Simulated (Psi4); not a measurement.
**GeH$_{3}$O: single-point calculation**

- system: GeH$_{3}$O, multiplicity 2, SMILES [OH][GeH2]
- method: HF/3-21G, UHF (Psi4 1.11)

The geometry comes from this level: PBE0-D4/def2-TZVP.

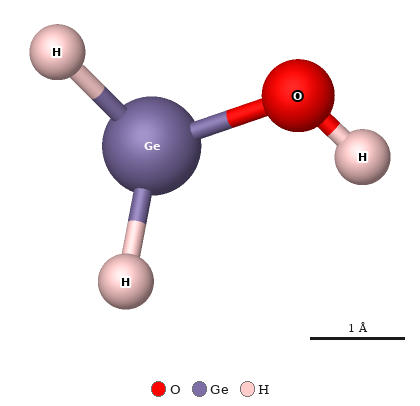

Fig. 1: The structure (ball-and-stick view, seen at a tilt). Sticks mark near contacts. Bond lengths as drawn: Ge–H 1.55 to 1.56 Å, Ge–O 1.79 Å and H–O 0.96 Å.

### The input (geh3o.in)
```
memory 1.6 GB

molecule system {
  0 2
  O      0.355500    -1.075800     0.460700
  Ge    -0.520100     0.416100     0.017700
  H      1.097400    -0.907600     1.046500
  H     -1.396800    -0.014400    -1.180300
  H      0.513900     1.508000    -0.385900
  units angstrom
  symmetry c1
}

set {
  reference     uhf
  puream        true
  e_convergence 1e-09
  d_convergence 1e-08
  scf_type      pk
  maxiter       200
}

e, wfn = energy("scf/3-21G", return_wfn=True)
oeprop(wfn, "MULLIKEN_CHARGES", "DIPOLE", "WIBERG_LOWDIN_INDICES", title="SCF")
print_variables()
```

Hardware: 1 thread of Intel Xeon (Sapphire Rapids), 16 GiB of memory available, shared host.

Command:
```bash
psi4 -n 1 geh3o.in geh3o.out
```

### Log
```
Psi4 1.11 release

   => Loading Basis Set <=

    Name: 3-21G
    Role: ORBITAL
    Keyword: BASIS

         ---------------------------------------------------------
                                   SCF
                              UHF Reference
                        1 Threads,   1525 MiB Core
         ---------------------------------------------------------

  ==> Geometry <==

    Molecular point group: c1
    Full point group: C1

    Geometry (in Angstrom), charge = 0, multiplicity = 2:

       Center              X                  Y                   Z               Mass
    ------------   -----------------  -----------------  -----------------  -----------------
         O            0.705663389181    -1.227961870034     0.372970999708    15.994914619570
         GE          -0.169936610819     0.263938129966    -0.070029000292    73.921177761000
         H            1.447563389181    -1.059761870034     0.958770999708     1.007825032230
         H           -1.046636610819    -0.166561870034    -1.268029000292     1.007825032230
         H            0.864063389181     1.355838129966    -0.473629000292     1.007825032230

  Running in c1 symmetry.

  Rotational constants: A =      3.29189  B =      0.35340  C =      0.33318 [cm^-1]
  Rotational constants: A =  98688.34796  B =  10594.76541  C =   9988.43755 [MHz]
  Nuclear repulsion =  113.083763680620223

  Charge       = 0
  Multiplicity = 2
  Electrons    = 43
  Nalpha       = 22
  Nbeta        = 21

  ==> Algorithm <==

  SCF Algorithm Type is PK.
  DIIS enabled.
  MOM disabled.
  Fractional occupation disabled.
  Guess Type is SAD.
  Energy threshold   = 1.00e-09
  Density threshold  = 1.00e-08
  Integral threshold = 1.00e-12

  ==> Primary Basis <==

  Basis Set: 3-21G
    Blend: 3-21G
    Number of shells: 21
    Number of basis functions: 37
    Number of Cartesian functions: 38
    Spherical Harmonics?: true
    Max angular momentum: 2

  ==> Integral Setup <==

  Using in-core PK algorithm.
   Calculation information:
      Number of atoms:                   5
      Number of AO shells:              21
      Number of primitives:             42
      Number of atomic orbitals:        38
      Number of basis functions:        37

      Integral cutoff                 1.00e-12
      Number of threads:                 1

  Performing in-core PK
  Using 494912 doubles for integral storage.
  We computed 25812 shell quartets total.
  Whereas there are 26796 unique shell quartets.

  ==> DiskJK: Disk-Based J/K Matrices <==

    J tasked:                  Yes
    K tasked:                  Yes
    wK tasked:                  No
    Memory [MiB]:             1144
    Schwarz Cutoff:          1E-12

  Minimum eigenvalue in the overlap matrix is 5.5982009946E-02.
  Reciprocal condition number of the overlap matrix is 1.6898935223E-02.
    Using symmetric orthogonalization.

  ==> Pre-Iterations <==

  SCF Guess: Superposition of Atomic Densities via on-the-fly atomic UHF (no occupation information).

   -------------------------
    Irrep   Nso     Nmo
   -------------------------
     A         37      37
   -------------------------
    Total      37      37
   -------------------------

  ==> Iterations <==

                        Total Energy        Delta E     RMS |[F,P]|

   @UHF iter SAD: -2136.88513217062655   -2.13689e+03   0.00000e+00
   @UHF iter   1: -2141.09732255265453   -4.21219e+00   2.08286e-02 DIIS/ADIIS
   @UHF iter   2: -2141.49040431749791   -3.93082e-01   2.89348e-03 DIIS/ADIIS
   @UHF iter   3: -2141.49729356279749   -6.88925e-03   1.04787e-03 DIIS/ADIIS
   @UHF iter   4: -2141.49846143839522   -1.16788e-03   5.09064e-04 DIIS/ADIIS
   @UHF iter   5: -2141.49896374589298   -5.02307e-04   1.86934e-04 DIIS/ADIIS
   @UHF iter   6: -2141.49911378421439   -1.50038e-04   6.54204e-05 DIIS
   @UHF iter   7: -2141.49912788178062   -1.40976e-05   2.03969e-05 DIIS
   @UHF iter   8: -2141.49912928770300   -1.40592e-06   8.07104e-06 DIIS
   @UHF iter   9: -2141.49912956402250   -2.76319e-07   2.55074e-06 DIIS
   @UHF iter  10: -2141.49912959059066   -2.65682e-08   7.21094e-07 DIIS
   @UHF iter  11: -2141.49912959237190   -1.78125e-09   2.46789e-07 DIIS
   @UHF iter  12: -2141.49912959258063   -2.08729e-10   7.52277e-08 DIIS
   @UHF iter  13: -2141.49912959259836   -1.77351e-11   2.62978e-08 DIIS
   @UHF iter  14: -2141.49912959260200   -3.63798e-12   8.75210e-09 DIIS
  Energy and wave function converged.

  ==> Post-Iterations <==

   @Spin Contamination Metric:   2.786191094E-03
   @S^2 Expected:                7.500000000E-01
   @S^2 Observed:                7.527861911E-01
   @S   Expected:                5.000000000E-01
   @S   Observed:                5.000000000E-01

    Orbital Energies [Eh]
    ---------------------

    Alpha Occupied:

       1A   -402.711878     2A    -51.937302     3A    -45.950398
       4A    -45.948019     5A    -45.947966     6A    -20.431928
       7A     -7.163189     8A     -5.119247     9A     -5.114873
      10A     -5.114122    11A     -1.569878    12A     -1.563835
      13A     -1.563209    14A     -1.561982    15A     -1.561469
      16A     -1.302104    17A     -0.734981    18A     -0.611847
      19A     -0.520309    20A     -0.502579    21A     -0.460878
      22A     -0.318730

    Alpha Virtual:

      23A      0.135005    24A      0.203642    25A      0.241577
      26A      0.319675    27A      0.386302    28A      0.419413
      29A      0.432622    30A      0.553209    31A      1.276105
      32A      1.310224    33A      1.341879    34A      1.821895
      35A      1.911123    36A      2.067585    37A      3.073718

    Beta Occupied:

       1A   -402.709755     2A    -51.935247     3A    -45.947101
       4A    -45.947080     5A    -45.945631     6A    -20.426797
       7A     -7.157138     8A     -5.112695     9A     -5.112233
      10A     -5.107587    11A     -1.567080    12A     -1.561106
      13A     -1.559298    14A     -1.558170    15A     -1.558013
      16A     -1.287355    17A     -0.700796    18A     -0.592847
      19A     -0.491013    20A     -0.464670    21A     -0.442684

    Beta Virtual:

      22A      0.036973    23A      0.160820    24A      0.236751
      25A      0.257565    26A      0.330247    27A      0.398588
      28A      0.441136    29A      0.479490    30A      0.570862
      31A      1.277112    32A      1.324864    33A      1.356172
      34A      1.844219    35A      1.918738    36A      2.073246
      37A      3.082218

    Final Occupation by Irrep:
              A
    DOCC [    21 ]
    SOCC [     1 ]
    NA   [    22 ]
    NB   [    21 ]

  @UHF Final Energy: -2141.49912959260200

   => Energetics <=

    Nuclear Repulsion Energy =            113.0837636806202227
    One-Electron Energy =               -3214.2707702555107971
    Two-Electron Energy =                 959.6878769822890263
    Total Energy =                      -2141.4991295926020030

  UHF NO Occupations:
  HONO-2 :   20  A 1.9997356
  HONO-1 :   21  A 1.9990199
  HONO-0 :   22  A 1.0000000
  LUNO+0 :   23  A 0.0009801
  LUNO+1 :   24  A 0.0002644
  LUNO+2 :   25  A 0.0000948
  LUNO+3 :   26  A 0.0000221

Computation Completed

Properties will be evaluated at   0.000000,   0.000000,   0.000000 [a0]

Properties computed using the SCF density matrix

 Multipole Moments:

 ------------------------------------------------------------------------------------
     Multipole            Electronic (a.u.)      Nuclear  (a.u.)        Total (a.u.)
 ------------------------------------------------------------------------------------

 L = 1.  Multiply by 2.5417464519 to convert [e a0] to [Debye]
 Dipole X            :         -2.6437468            2.7822924            0.1385456
 Dipole Y            :          3.0865502           -2.3586813            0.7278689
 Dipole Z            :          0.4968920           -0.0756779            0.4212142
 Magnitude           :                                                    0.8522965

 ------------------------------------------------------------------------------------

	total time  =          1 seconds =       0.02 minutes

Properties will be evaluated at   0.000000,   0.000000,   0.000000 [a0]

Properties computed using the SCF density matrix

 Multipole Moments:

 ------------------------------------------------------------------------------------
     Multipole            Electronic (a.u.)      Nuclear  (a.u.)        Total (a.u.)
 ------------------------------------------------------------------------------------

 L = 1.  Multiply by 2.5417464519 to convert [e a0] to [Debye]
 Dipole X            :         -2.6437468            2.7822924            0.1385456
 Dipole Y            :          3.0865502           -2.3586813            0.7278689
 Dipole Z            :          0.4968920           -0.0756779            0.4212142
 Magnitude           :                                                    0.8522965

 ------------------------------------------------------------------------------------
  Mulliken Charges: (a.u.)
   Center  Symbol    Alpha    Beta     Spin     Total
       1     O     4.45294  4.36881  0.08413 -0.82176
       2    GE    15.98470 15.15963  0.82507  0.85567
       3     H     0.30433  0.31365 -0.00932  0.38201
       4     H     0.61562  0.57918  0.03644 -0.19479
       5     H     0.64240  0.57873  0.06368 -0.22113

   Total alpha = 22.00000, Total beta = 21.00000, Total charge = -0.00000

  Wiberg Bond Indices using Orthogonal Lowdin Orbitals:

  Total Bond Index:
  Irrep: 1 Size: 5 x 5

                 1                   2                   3                   4                   5

    1     0.00000000000000     1.03537116636190     0.93342028333484     0.02200310602752     0.04076788325799
    2     1.03537116636190     0.00000000000000     0.02175742538881     0.95632501618493     0.93489922353686
    3     0.93342028333484     0.02175742538881     0.00000000000000     0.00666736127222     0.00101563411720
    4     0.02200310602752     0.95632501618493     0.00666736127222     0.00000000000000     0.01317462200762
    5     0.04076788325799     0.93489922353686     0.00101563411720     0.01317462200762     0.00000000000000

  Alpha Contribution:
  Irrep: 1 Size: 5 x 5

                 1                   2                   3                   4                   5

    1     0.00000000000000     0.45004459043950     0.46518228606319     0.01168141329479     0.02133000480199
    2     0.45004459043950     0.00000000000000     0.01169453560969     0.47942993706038     0.46475919554166
    3     0.46518228606319     0.01169453560969     0.00000000000000     0.00310868404125     0.00042805645826
    4     0.01168141329479     0.47942993706038     0.00310868404125     0.00000000000000     0.00262817630396
    5     0.02133000480199     0.46475919554166     0.00042805645826     0.00262817630396     0.00000000000000

  Beta Contribution:
  Irrep: 1 Size: 5 x 5

                 1                   2                   3                   4                   5

    1     0.00000000000000     0.58532657592240     0.46823799727165     0.01032169273273     0.01943787845601
    2     0.58532657592240     0.00000000000000     0.01006288977913     0.47689507912455     0.47014002799520
    3     0.46823799727165     0.01006288977913     0.00000000000000     0.00355867723098     0.00058757765894
    4     0.01032169273273     0.47689507912455     0.00355867723098     0.00000000000000     0.01054644570367
    5     0.01943787845601     0.47014002799520     0.00058757765894     0.01054644570367     0.00000000000000

  Atomic Valences:

 #  #
 Irrep: 1
      1:    2.031562438982246
      2:    2.948352831472499
      3:    0.962860704113074
      4:    0.998170105492296
      5:    0.989857362919679

  Variable Map:
  ----------------------------------------------------------------------------
  "CURRENT ENERGY"           =>   -2141.499129592602
  "CURRENT REFERENCE ENERGY" =>   -2141.499129592602
  "DD SOLVATION ENERGY"      =>       0.000000000000
  "HF KINETIC ENERGY"        =>    2142.419679916545
  "HF POTENTIAL ENERGY"      =>   -4283.918809509147
  "HF TOTAL ENERGY"          =>   -2141.499129592602
  "HF VIRIAL RATIO"          =>       1.999570322130
  "NUCLEAR REPULSION ENERGY" =>     113.083763680620
  "ONE-ELECTRON ENERGY"      =>   -3214.270770255511
  "PCM POLARIZATION ENERGY"  =>       0.000000000000
  "PE ENERGY"                =>       0.000000000000
  "SCF ITERATION ENERGY"     =>   -2141.499129592602
  "SCF ITERATIONS"           =>      14.000000000000
  "SCF TOTAL ENERGY"         =>   -2141.499129592602
  "TWO-ELECTRON ENERGY"      =>     959.687876982289

  Array Variable Map:
  ----------------------------------------------------------------------------
  "CURRENT DIPOLE"           =>       0.138545559802 ... 0.421214152911 1 by 3
  "SCF DIPOLE"               =>       0.138545559802 ... 0.421214152911 1 by 3
  "SCF TOTAL ENERGIES"       =>   -2136.885132170627 ... -2141.499129592602 1 by 15

    Psi4 run time: 0:00:00.82
```

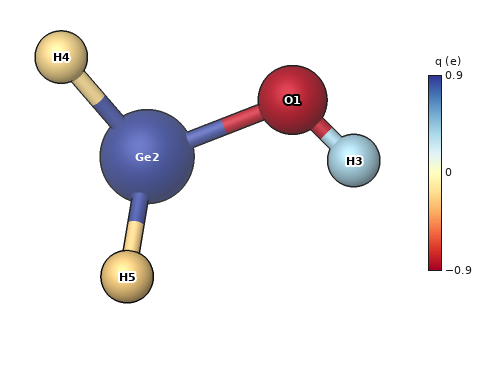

Fig. 2: Mulliken charges, as the colour of each atom (ball-and-stick view, seen on its broad side; atoms are numbered from 1 in the order of the input). By element: O −0.82, Ge +0.86 and H −0.22 to +0.38 e.

### Summary

```tsv
quantity	value
outcome	converged
total energy	−2141.499130 hartree
basis functions	37
⟨S²⟩	0.753
dipole moment	2.17 D
wall time	1.9 s
peak memory	0.2 GiB
```
